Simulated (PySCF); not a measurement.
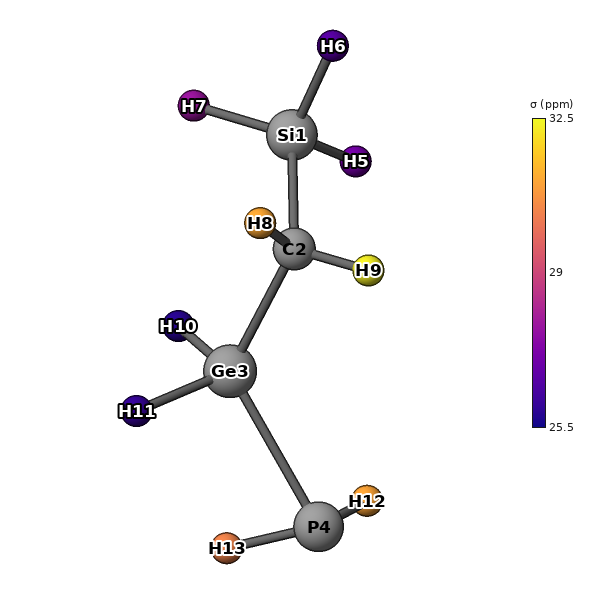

Atoms are coloured by their isotropic NMR shieldings (H only, the others grey). Geometry: a frame of a GFN2-xTB molecular-dynamics simulation, not a minimum. Method: GIAO PBE0/pcSseg-1 NMR shielding, non-relativistic, gas phase (PySCF 2.14.0).

List the isotropic NMR shieldings of the H atoms.

```tsv
atom	σ (ppm)
H5	27.10
H6	26.59
H7	27.81
H8	31.11
H9	32.33
H10	25.83
H11	26.04
H12	31.04
H13	30.42
```

Cost: the PBE0/pcSseg-1 NMR shielding run behind this (13 atoms in its input) needed 39 s on one thread (processor not recorded).
